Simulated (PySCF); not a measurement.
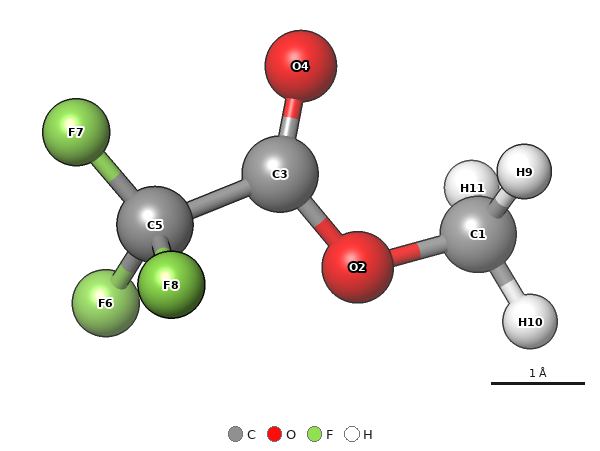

The structure as given in the input (ball-and-stick view, seen at a tilt; atoms are numbered from 1 in the order of the input).

**Run report: C$_{3}$H$_{3}$F$_{3}$O$_{2}$, spin–spin coupling calculation**

The run: spin–spin coupling calculation of C$_{3}$H$_{3}$F$_{3}$O$_{2}$, SMILES COC(=O)C(F)(F)F. Method and program: B3LYP/pcJ-1 indirect spin-spin coupling, non-relativistic, gas phase (PySCF 2.14.0).

The geometry comes from this level: PBE0-D3(BJ)/def2-SVP. Figures and captions count atoms from 1; the log counts them from 0 in places.

Input file
```
{"job": {"xc": "B3LYP", "basis": "pcJ-1", "kind": "j"}, "charge": 0, "multiplicity": 1}
C     -1.889614     0.098520     0.057656
O     -0.549046     0.494465     0.319148
C      0.363794    -0.454991     0.221955
O      0.174092    -1.599369    -0.065933
C      1.752903     0.125580     0.545216
F      2.050209     1.114705    -0.293926
F      2.675340    -0.813008     0.440189
F      1.771869     0.607195     1.785552
H     -2.197120    -0.698840     0.749531
H     -2.505646     0.992103     0.204302
H     -1.987177    -0.270646    -0.973614
```

The first line tells a small driver script what to run in PySCF; the rest is the geometry in Å.

Launch command:
```bash
OMP_NUM_THREADS=1 python <driver script> task.json out
```

Log
```
coarse grid: 10552 points
cycle   1  E = -565.7390903419  dE =  1.496e+00  |g| = 1.309e+00  |ddm| = 2.929e+00
cycle   2  E = -564.9095118045  dE =  8.296e-01  |g| = 2.584e+00  |ddm| = 2.028e+00
cycle   3  E = -565.9977511186  dE = -1.088e+00  |g| = 3.918e-01  |ddm| = 1.542e+00
cycle   4  E = -566.0194045621  dE = -2.165e-02  |g| = 1.870e-01  |ddm| = 3.141e-01
cycle   5  E = -566.0251075852  dE = -5.703e-03  |g| = 2.617e-02  |ddm| = 9.577e-02
cycle   6  E = -566.0252193107  dE = -1.117e-04  |g| = 1.007e-02  |ddm| = 1.910e-02
cycle   7  E = -566.0252349678  dE = -1.566e-05  |g| = 2.337e-03  |ddm| = 5.194e-03
cycle   8  E = -566.0252358328  dE = -8.651e-07  |g| = 5.555e-04  |ddm| = 1.622e-03
final grid: 106968 points
cycle   9  E = -566.1109349802  dE = -2.323e-04  |g| = 6.717e-03  |ddm| = 1.464e-02
cycle  10  E = -566.1109287074  dE =  6.273e-06  |g| = 8.730e-03  |ddm| = 6.967e-03
cycle  11  E = -566.1109408168  dE = -1.211e-05  |g| = 1.504e-03  |ddm| = 4.515e-03
cycle  12  E = -566.1109409955  dE = -1.788e-07  |g| = 1.089e-03  |ddm| = 1.287e-03
cycle  13  E = -566.1109411917  dE = -1.961e-07  |g| = 2.494e-04  |ddm| = 6.412e-04
cycle  14  E = -566.1109412035  dE = -1.185e-08  |g| = 2.405e-05  |ddm| = 1.513e-04
cycle  15  E = -566.1109412036  dE = -7.526e-11  |g| = 1.162e-05  |ddm| = 1.723e-05
```

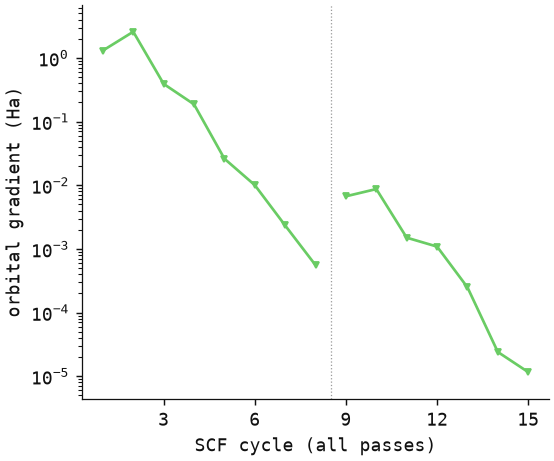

Convergence of the self-consistent field: orbital gradient against the SCF cycle. The dotted line marks the change from a coarse to the final integration grid. The first 8 cycles use a coarse grid, the final grid takes over at cycle 9, and the field converges after 15 cycles in all.

```
converged SCF energy = -566.1109412036

Indirect spin-spin couplings (Hz)
  i      j    bonds     total        FC       PSO       DSO        SD
  0 C    1 O    1     20.702    21.942    -1.113    -0.127         -
  0 C    2 C    2     -2.550    -2.200    -0.346    -0.004         -
  0 C    3 O    3     -1.570    -1.872     0.304    -0.002         -
  0 C    4 C    3      2.523     2.496     0.079    -0.052         -
  0 C    5 F    4     -0.374    -0.278     0.144    -0.239    -0.001
  0 C    6 F    4      1.930     1.289     0.534    -0.326     0.433
  0 C    7 F    4     -0.363    -0.266     0.141    -0.236    -0.001
  0 C    8 H    1    153.546   152.715     0.049     0.782         -
  0 C    9 H    1    156.205   155.396     0.092     0.718         -
  0 C   10 H    1    153.572   152.739     0.054     0.780         -
  1 O    2 C    1     35.132    27.395     7.941    -0.204         -
  1 O    4 C    2    -27.179   -27.010    -0.093    -0.076         -
  1 O    5 F    3      3.106     1.826     0.940    -0.095     0.435
  1 O    6 F    3     -7.326    -4.100    -2.436     0.194    -0.983
  1 O    7 F    3      3.047     1.746     0.933    -0.092     0.460
  1 O    8 H    2     -1.577    -0.952    -0.707     0.082         -
  1 O    9 H    2    -15.521   -15.007    -0.526     0.012         -
  1 O   10 H    2     -1.647    -1.031    -0.696     0.081         -
  2 C    3 O    1     30.849    17.392    13.598    -0.141         -
  2 C    4 C    1    111.658   111.922    -0.805     0.541         -
  2 C    5 F    2     45.638    44.676    -0.419     0.312     1.069
  2 C    6 F    2     51.033    49.182     0.205     0.280     1.365
  2 C    7 F    2     45.844    45.002    -0.450     0.316     0.976
  2 C    8 H    3      1.806     2.088    -0.362     0.080         -
  2 C    9 H    3     10.095    10.174     0.425    -0.504         -
  2 C   10 H    3      1.591     1.868    -0.340     0.064         -
  3 O    4 C    2     -5.233    -4.493    -0.718    -0.022         -
  3 O    5 F    3     -0.741    -0.638    -1.783     0.180     1.500
  3 O    6 F    3     -0.920    -0.629     0.598    -0.043    -0.847
  3 O    7 F    3     -0.404    -0.685    -1.626     0.176     1.731
  3 O    8 H    4     -0.264    -0.510     0.343    -0.097         -
  3 O    9 H    4     -0.413    -0.608    -0.054     0.249         -
  3 O   10 H    4     -0.247    -0.492     0.331    -0.086         -
  4 C    5 F    1   -358.308  -332.724   -35.819     1.504     8.731
  4 C    6 F    1   -346.203  -313.467   -41.538     1.497     7.306
  4 C    7 F    1   -357.564  -332.105   -35.724     1.504     8.761
  4 C    8 H    4     -0.684    -0.696     0.155    -0.142         -
  4 C   10 H    4     -0.680    -0.691     0.157    -0.146         -
  5 F    6 F    2     49.630    33.314   -31.579    -0.383    48.278
  5 F    7 F    2     95.082    40.084    -2.817    -0.330    58.144
  5 F    8 H    5      1.162     1.117     1.251    -1.197    -0.009
  5 F   10 H    5      0.878     0.886     0.539    -0.476    -0.071
  6 F    7 F    2     50.954    33.860   -30.974    -0.381    48.449
  6 F    8 H    5     -0.220    -0.240     0.950    -0.938     0.008
  6 F    9 H    5      0.941     0.897     1.263    -1.278     0.059
  6 F   10 H    5     -0.224    -0.241     0.949    -0.941     0.010
  7 F    8 H    5      0.861     0.867     0.534    -0.462    -0.077
  7 F   10 H    5      1.182     1.134     1.252    -1.197    -0.007
  8 H    9 H    2    -11.266   -11.247     2.556    -2.576         -
  8 H   10 H    2    -13.187   -13.230     2.280    -2.238         -
  9 H   10 H    2    -11.286   -11.267     2.561    -2.579         -
```

Results in brief

```csv
quantity,value
outcome,converged
total energy,−566.110941 hartree
HOMO,−8.72 eV
LUMO,−1.12 eV
dipole moment,2.94 D
hardware,"1 CPU thread, shared host"
wall time,44 s
peak memory,1.1 GiB
```

Hardware used: one thread of Intel Xeon Platinum 8488C. The machine was shared with other jobs.
